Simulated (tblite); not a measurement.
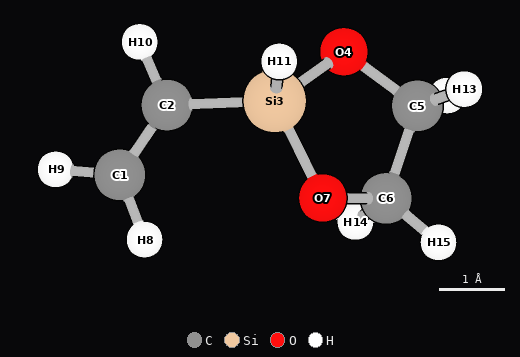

*The starting structure (ball-and-stick view, seen at a tilt; atoms are numbered from 1 in the order of the input).*

Run report: C4H8O2Si, geometry relaxation

System: C4H8O2Si, SMILES C=C[SiH]1OCCO1.
Method: GFN2-xTB geometry optimisation, gas phase (tblite 0.8.0).

**The input**
```
{"job": {"xc": "GFN2-xTB", "basis": "xTB", "kind": "relax"}, "charge": 0, "multiplicity": 1}
C      2.630200     0.705400     0.024600
C      1.943700    -0.424500     0.237700
Si     0.221800    -0.589800     0.798200
O     -0.730400    -1.419700    -0.320400
C     -1.912800    -0.645500    -0.534900
C     -1.526000     0.825500    -0.349400
O     -0.616600     0.877800     0.765100
H      2.174000     1.691600     0.166600
H      3.661900     0.680800    -0.301100
H      2.438200    -1.383600     0.100700
H      0.090400    -1.210500     2.128700
H     -2.294600    -0.833100    -1.550400
H     -2.684500    -0.949900     0.189700
H     -1.000900     1.221800    -1.233700
H     -2.398700     1.461600    -0.143400
```

The first line tells a small driver script what to run in tblite; the rest is the geometry in Å.

Run on 1 CPU thread, shared host.

Run as:
```bash
OMP_NUM_THREADS=1 python <driver script> task.json out
```

**The program's output**
```
step      E/eV     max force
  0    -613.44008    2.118
  1    -613.54373    0.959
  2    -613.56778    0.723
  3    -613.57964    0.239
  4    -613.58793    0.266
  5    -613.59227    0.237
  6    -613.59828    0.160
  7    -613.60267    0.176
  8    -613.60565    0.132
  9    -613.60792    0.141
 10    -613.61053    0.127
 11    -613.61338    0.136
 12    -613.61594    0.135
 13    -613.61789    0.107
 14    -613.61965    0.115
 15    -613.62163    0.130
 16    -613.62368    0.135
 17    -613.62539    0.109
 18    -613.62674    0.085
 19    -613.62796    0.090
 20    -613.62921    0.099
 21    -613.63040    0.093
 22    -613.63133    0.077
 23    -613.63195    0.047
 24    -613.63240    0.060
 25    -613.63280    0.052
 26    -613.63315    0.045
 27    -613.63350    0.053
 28    -613.63388    0.053
 29    -613.63431    0.059
 30    -613.63474    0.050
 31    -613.63510    0.044
 32    -613.63540    0.039
 33    -613.63540    0.039
 34    -613.63554    0.038
 35    -613.63607    0.039
 36    -613.63624    0.043
 37    -613.63652    0.043
 38    -613.63677    0.033
 39    -613.63694    0.036
 40    -613.63714    0.037
 41    -613.63736    0.050
 42    -613.63759    0.056
 43    -613.63783    0.051
 44    -613.63807    0.054
 45    -613.63832    0.044
 46    -613.63857    0.044
 47    -613.63880    0.039
 48    -613.63902    0.050
 49    -613.63926    0.050
 50    -613.63951    0.041
 51    -613.63975    0.047
 52    -613.63994    0.036
 53    -613.64010    0.036
 54    -613.64024    0.028
 55    -613.64036    0.034
 56    -613.64045    0.029
 57    -613.64053    0.020
 58    -613.64061    0.025
 59    -613.64071    0.031
 60    -613.64082    0.037
 61    -613.64093    0.032
 62    -613.64104    0.025
 63    -613.64116    0.033
 64    -613.64132    0.038
 65    -613.64152    0.046
 66    -613.64171    0.040
 67    -613.64184    0.024
 68    -613.64191    0.025
 69    -613.64197    0.022
 70    -613.64203    0.018
 71    -613.64209    0.020
 72    -613.64215    0.023
 73    -613.64221    0.022
 74    -613.64225    0.018
 75    -613.64229    0.017
 76    -613.64233    0.016
 77    -613.64237    0.018
 78    -613.64241    0.019
 79    -613.64245    0.018
 80    -613.64250    0.016
 81    -613.64255    0.019
 82    -613.64259    0.018
 83    -613.64262    0.013
 84    -613.64265    0.014
 85    -613.64266    0.010
 86    -613.64267    0.007
 87    -613.64268    0.005
 88    -613.64268    0.006
 89    -613.64269    0.007
 90    -613.64269    0.006
 91    -613.64270    0.006
 92    -613.64271    0.005
 93    -613.64271    0.005
 94    -613.64272    0.005
 95    -613.64272    0.005
 96    -613.64272    0.004
 97    -613.64272    0.004
```

**Trajectory as extended XYZ (Å, eV, eV/Å), 12 frames, from step=0 to step=97**
```
15
Properties=species:S:1:pos:R:3:forces:R:3 step=0 energy=-613.44008
C     2.6302    0.7054    0.0246   -0.5090  -0.3670   0.1350
C     1.9437   -0.4245    0.2377    1.6280   0.4870  -0.5660
Si    0.2218   -0.5898    0.7982   -2.0870   0.2680   0.2420
O    -0.7304   -1.4197   -0.3204   -0.2790   1.1160   0.5710
C    -1.9128   -0.6455   -0.5349    0.3950  -0.2930  -0.2950
C    -1.5260    0.8255   -0.3494    0.3290   0.1730   0.7140
O    -0.6166    0.8778    0.7651   -0.2390  -1.0620  -0.8840
H     2.1740    1.6916    0.1666    0.2320  -0.5760  -0.0810
H     3.6619    0.6808   -0.3011   -0.1060   0.1070   0.0630
H     2.4382   -1.3836    0.1007    0.1720   0.2480  -0.0600
H     0.0904   -1.2105    2.1287   -0.0820   0.1920  -0.2540
H    -2.2946   -0.8331   -1.5504    0.2080  -0.0260   0.2300
H    -2.6845   -0.9499    0.1897    0.2590   0.1270  -0.0810
H    -1.0009    1.2218   -1.2337   -0.1550  -0.2170   0.1680
H    -2.3987    1.4616   -0.1434    0.2340  -0.1760   0.0960
15
Properties=species:S:1:pos:R:3:forces:R:3 step=8 energy=-613.60565
C     2.6319    0.6836    0.0190   -0.0070   0.0030   0.0080
C     1.9687   -0.4451    0.2194    0.0410   0.0500  -0.0030
Si    0.1903   -0.5744    0.8050    0.0200  -0.0320  -0.0060
O    -0.7449   -1.3776   -0.2920    0.0100  -0.0120  -0.0010
C    -1.9091   -0.6408   -0.5489    0.0360  -0.0170   0.0430
C    -1.5355    0.8281   -0.3344    0.0290  -0.0030   0.0420
O    -0.6394    0.8496    0.7460    0.0840  -0.0210  -0.0700
H     2.1721    1.6457    0.1618   -0.0800   0.0470   0.0080
H     3.6647    0.7026   -0.2933    0.0260  -0.0270  -0.0050
H     2.5018   -1.3723    0.0778    0.0100  -0.1230  -0.0170
H     0.0436   -1.1728    2.1265   -0.0450   0.0920   0.0110
H    -2.2532   -0.8509   -1.5641    0.0150   0.0220   0.0560
H    -2.6750   -0.9266    0.1798   -0.0640  -0.0510  -0.0840
H    -1.0264    1.2019   -1.2307   -0.0720   0.0970   0.0520
H    -2.3941    1.4570   -0.0939   -0.0030  -0.0250  -0.0330
15
Properties=species:S:1:pos:R:3:forces:R:3 step=17 energy=-613.62539
C     2.6313    0.6651    0.0185   -0.0210   0.0220   0.0010
C     1.9884   -0.4762    0.2135    0.0160   0.0220  -0.0040
Si    0.2079   -0.5797    0.8000   -0.0310   0.0100   0.0240
O    -0.7470   -1.3928   -0.2688    0.0170   0.0160  -0.0340
C    -1.8969   -0.6456   -0.5520    0.0220   0.0110  -0.0080
C    -1.5353    0.8304   -0.3201   -0.0260   0.0000  -0.0180
O    -0.5808    0.8630    0.7037   -0.0330   0.0030  -0.0390
H     2.1392    1.6103    0.1610   -0.0520   0.0910   0.0310
H     3.6636    0.7187   -0.2893    0.0320  -0.0670  -0.0230
H     2.5286   -1.3980    0.0622    0.0010  -0.1070   0.0230
H    -0.0037   -1.0789    2.1523    0.0650  -0.0180   0.0340
H    -2.2112   -0.8383   -1.5801    0.0440   0.0030   0.0090
H    -2.6954   -0.9548    0.1331    0.0170   0.0520  -0.0290
H    -1.0882    1.2603   -1.2238   -0.0650  -0.0250  -0.0220
H    -2.4048    1.4246   -0.0320    0.0120  -0.0110   0.0540
15
Properties=species:S:1:pos:R:3:forces:R:3 step=26 energy=-613.63315
C     2.6257    0.6533    0.0199    0.0150   0.0010  -0.0010
C     1.9906   -0.4908    0.2212    0.0150  -0.0040  -0.0010
Si    0.2123   -0.5728    0.8053   -0.0090   0.0180  -0.0020
O    -0.7379   -1.3902   -0.2620   -0.0290  -0.0010   0.0210
C    -1.8833   -0.6458   -0.5643   -0.0110   0.0180   0.0000
C    -1.5445    0.8350   -0.3169   -0.0370  -0.0110  -0.0230
O    -0.5507    0.8785    0.6659   -0.0290   0.0190  -0.0170
H     2.1259    1.5956    0.1685    0.0090   0.0310  -0.0040
H     3.6555    0.7040   -0.2963    0.0400  -0.0120  -0.0140
H     2.5236   -1.4192    0.0750    0.0140  -0.0260   0.0080
H     0.0197   -1.0395    2.1731   -0.0010  -0.0220   0.0040
H    -2.1675   -0.8339   -1.6020    0.0110  -0.0010   0.0180
H    -2.6992   -0.9562    0.0981    0.0170  -0.0250  -0.0220
H    -1.1607    1.2918   -1.2361    0.0080   0.0210   0.0260
H    -2.4138    1.3984    0.0287   -0.0120  -0.0070   0.0050
15
Properties=species:S:1:pos:R:3:forces:R:3 step=35 energy=-613.63607
C     2.6390    0.6463    0.0172   -0.0080  -0.0270   0.0040
C     1.9957   -0.4928    0.2269    0.0250   0.0280  -0.0120
Si    0.2132   -0.5585    0.8076    0.0310  -0.0050  -0.0080
O    -0.7401   -1.3871   -0.2473   -0.0070   0.0000  -0.0020
C    -1.8818   -0.6472   -0.5699   -0.0120   0.0270  -0.0040
C    -1.5601    0.8385   -0.3129   -0.0310  -0.0120  -0.0180
O    -0.5505    0.8911    0.6537   -0.0250  -0.0080  -0.0070
H     2.1436    1.5923    0.1624    0.0280   0.0150  -0.0190
H     3.6689    0.6893   -0.3032    0.0090  -0.0160   0.0080
H     2.5239   -1.4269    0.0887   -0.0220   0.0160   0.0080
H     0.0284   -1.0325    2.1741   -0.0150   0.0050   0.0140
H    -2.1429   -0.8362   -1.6137    0.0050   0.0150   0.0170
H    -2.7088   -0.9687    0.0735    0.0160  -0.0040  -0.0180
H    -1.1988    1.3168   -1.2309    0.0000  -0.0160   0.0270
H    -2.4342    1.3837    0.0519    0.0060  -0.0200   0.0090
15
Properties=species:S:1:pos:R:3:forces:R:3 step=44 energy=-613.63807
C     2.6533    0.6477    0.0133    0.0070  -0.0030  -0.0110
C     1.9944   -0.4817    0.2257    0.0000  -0.0090   0.0050
Si    0.2112   -0.5546    0.8062    0.0120   0.0160  -0.0110
O    -0.7393   -1.3860   -0.2505    0.0070   0.0190  -0.0130
C    -1.8842   -0.6499   -0.5728    0.0050   0.0190   0.0030
C    -1.5709    0.8353   -0.3067   -0.0070  -0.0120   0.0020
O    -0.5648    0.8886    0.6629   -0.0160   0.0100   0.0080
H     2.1758    1.6064    0.1399    0.0120  -0.0280   0.0040
H     3.6878    0.6687   -0.2964   -0.0100  -0.0050   0.0000
H     2.5153   -1.4212    0.0953   -0.0050   0.0150   0.0150
H     0.0185   -1.0244    2.1735    0.0140  -0.0130   0.0050
H    -2.1413   -0.8279   -1.6198    0.0090  -0.0150   0.0260
H    -2.7100   -0.9829    0.0660    0.0060   0.0100  -0.0260
H    -1.2019    1.3168   -1.2197   -0.0500   0.0040   0.0190
H    -2.4484    1.3732    0.0611    0.0150  -0.0070  -0.0250
15
Properties=species:S:1:pos:R:3:forces:R:3 step=52 energy=-613.63994
C     2.6739    0.6420    0.0060    0.0030  -0.0080   0.0060
C     1.9957   -0.4733    0.2301    0.0020  -0.0050   0.0170
Si    0.2108   -0.5360    0.8073   -0.0070   0.0110  -0.0190
O    -0.7264   -1.3704   -0.2581   -0.0190  -0.0120  -0.0090
C    -1.8818   -0.6509   -0.5775   -0.0110   0.0100  -0.0100
C    -1.5929    0.8364   -0.2988    0.0030  -0.0060  -0.0040
O    -0.5907    0.8946    0.6756    0.0090   0.0340  -0.0070
H     2.2147    1.6109    0.1188    0.0060  -0.0180  -0.0030
H     3.7108    0.6373   -0.2960   -0.0110   0.0120  -0.0070
H     2.5068   -1.4203    0.1166   -0.0130   0.0040   0.0060
H     0.0249   -1.0263    2.1684    0.0060   0.0050   0.0120
H    -2.1316   -0.8304   -1.6251    0.0060   0.0130  -0.0140
H    -2.7083   -0.9992    0.0515    0.0190  -0.0100   0.0140
H    -1.2320    1.3310   -1.2076   -0.0060   0.0030   0.0120
H    -2.4784    1.3627    0.0668    0.0130  -0.0330   0.0060
15
Properties=species:S:1:pos:R:3:forces:R:3 step=61 energy=-613.64093
C     2.6842    0.6350    0.0045    0.0040   0.0070  -0.0050
C     1.9966   -0.4717    0.2394    0.0100  -0.0100  -0.0080
Si    0.2103   -0.5242    0.8054   -0.0030   0.0040  -0.0080
O    -0.7167   -1.3628   -0.2657   -0.0120   0.0020  -0.0130
C    -1.8774   -0.6515   -0.5828   -0.0100   0.0090  -0.0090
C    -1.6041    0.8372   -0.2951   -0.0050  -0.0030   0.0010
O    -0.5939    0.9040    0.6703   -0.0040   0.0150  -0.0010
H     2.2325    1.6079    0.1082   -0.0050  -0.0020  -0.0020
H     3.7199    0.6222   -0.3004    0.0010  -0.0030   0.0050
H     2.4956   -1.4257    0.1358    0.0200  -0.0030  -0.0030
H     0.0295   -1.0163    2.1662   -0.0190   0.0010   0.0260
H    -2.1265   -0.8222   -1.6321    0.0160  -0.0130  -0.0090
H    -2.6997   -1.0134    0.0441    0.0080   0.0040   0.0030
H    -1.2578    1.3472   -1.2010   -0.0170  -0.0090   0.0050
H    -2.4969    1.3424    0.0813    0.0180   0.0020   0.0170
15
Properties=species:S:1:pos:R:3:forces:R:3 step=70 energy=-613.64203
C     2.6933    0.6246    0.0012    0.0090   0.0140  -0.0010
C     2.0016   -0.4768    0.2473    0.0130  -0.0030  -0.0030
Si    0.2120   -0.5142    0.8030   -0.0020   0.0060  -0.0100
O    -0.7037   -1.3526   -0.2772   -0.0160  -0.0070   0.0050
C    -1.8713   -0.6517   -0.5912   -0.0050   0.0050   0.0030
C    -1.6183    0.8391   -0.2880    0.0010  -0.0050   0.0000
O    -0.5872    0.9150    0.6538    0.0030   0.0120  -0.0060
H     2.2448    1.5999    0.0924   -0.0080   0.0090  -0.0030
H     3.7298    0.6045   -0.2999    0.0080  -0.0010   0.0030
H     2.5002   -1.4320    0.1557    0.0030  -0.0140   0.0040
H     0.0123   -0.9903    2.1683   -0.0030  -0.0120   0.0040
H    -2.1124   -0.8180   -1.6434    0.0060   0.0020   0.0080
H    -2.6900   -1.0301    0.0303   -0.0050   0.0040  -0.0070
H    -1.3060    1.3685   -1.1947   -0.0070   0.0000   0.0080
H    -2.5094    1.3221    0.1205    0.0050  -0.0080  -0.0060
15
Properties=species:S:1:pos:R:3:forces:R:3 step=79 energy=-613.64245
C     2.6998    0.6221   -0.0006   -0.0010   0.0060   0.0040
C     2.0070   -0.4781    0.2486    0.0000  -0.0030   0.0110
Si    0.2151   -0.5105    0.7996   -0.0160  -0.0010  -0.0080
O    -0.7071   -1.3533   -0.2713   -0.0060  -0.0100  -0.0090
C    -1.8717   -0.6516   -0.5924    0.0030   0.0020   0.0010
C    -1.6232    0.8397   -0.2847   -0.0030  -0.0030  -0.0040
O    -0.5771    0.9214    0.6398   -0.0100   0.0020  -0.0030
H     2.2480    1.5968    0.0814   -0.0010   0.0100  -0.0060
H     3.7385    0.6021   -0.2944   -0.0010  -0.0050   0.0010
H     2.5049   -1.4349    0.1687    0.0050  -0.0050   0.0000
H     0.0059   -0.9876    2.1641    0.0140   0.0000   0.0030
H    -2.1035   -0.8150   -1.6475    0.0020   0.0000   0.0110
H    -2.6961   -1.0323    0.0205    0.0040   0.0050  -0.0100
H    -1.3311    1.3783   -1.1924   -0.0030  -0.0010   0.0000
H    -2.5138    1.3108    0.1388    0.0130   0.0040   0.0090
15
Properties=species:S:1:pos:R:3:forces:R:3 step=88 energy=-613.64268
C     2.7027    0.6210   -0.0006    0.0000  -0.0010  -0.0020
C     2.0093   -0.4780    0.2524   -0.0010  -0.0020  -0.0010
Si    0.2154   -0.5103    0.7957   -0.0050  -0.0010   0.0000
O    -0.7111   -1.3554   -0.2695   -0.0010   0.0010  -0.0020
C    -1.8731   -0.6514   -0.5951    0.0010   0.0020   0.0010
C    -1.6274    0.8399   -0.2830   -0.0010   0.0000   0.0000
O    -0.5706    0.9237    0.6287   -0.0030  -0.0010  -0.0010
H     2.2516    1.5971    0.0702   -0.0040  -0.0010  -0.0010
H     3.7430    0.5971   -0.2882    0.0040   0.0020   0.0010
H     2.5087   -1.4348    0.1815    0.0050  -0.0020   0.0030
H     0.0111   -0.9850    2.1621    0.0020   0.0030   0.0000
H    -2.0985   -0.8130   -1.6516   -0.0010   0.0030   0.0030
H    -2.7016   -1.0334    0.0111    0.0010  -0.0010  -0.0020
H    -1.3506    1.3851   -1.1917    0.0020  -0.0010   0.0030
H    -2.5133    1.3054    0.1560   -0.0010  -0.0010  -0.0010
15
Properties=species:S:1:pos:R:3:forces:R:3 step=97 energy=-613.64272
C     2.7028    0.6200   -0.0016    0.0000   0.0000   0.0010
C     2.0104   -0.4795    0.2521   -0.0010   0.0010   0.0010
Si    0.2158   -0.5108    0.7940   -0.0010  -0.0010   0.0010
O    -0.7122   -1.3554   -0.2702    0.0010   0.0000  -0.0020
C    -1.8740   -0.6509   -0.5957    0.0010   0.0010   0.0000
C    -1.6283    0.8401   -0.2821    0.0000   0.0000   0.0010
O    -0.5710    0.9231    0.6290    0.0010   0.0000  -0.0010
H     2.2492    1.5952    0.0652   -0.0020   0.0000  -0.0030
H     3.7444    0.5979   -0.2850    0.0010   0.0000  -0.0010
H     2.5123   -1.4355    0.1865   -0.0020   0.0010   0.0010
H     0.0144   -0.9827    2.1617   -0.0010  -0.0020  -0.0010
H    -2.0989   -0.8105   -1.6526    0.0010  -0.0010   0.0010
H    -2.7029   -1.0340    0.0091    0.0010   0.0010   0.0000
H    -1.3522    1.3863   -1.1903    0.0010   0.0000   0.0020
H    -2.5143    1.3046    0.1580    0.0000   0.0010   0.0000
```

**Results in brief**

```tsv
quantity	value
outcome	converged
total energy	−613.6427 eV
wall time	0.67 s
peak memory	0.18 GiB
```

Hardware: one thread of Intel Xeon at 2.7 GHz. The machine was shared with other jobs.
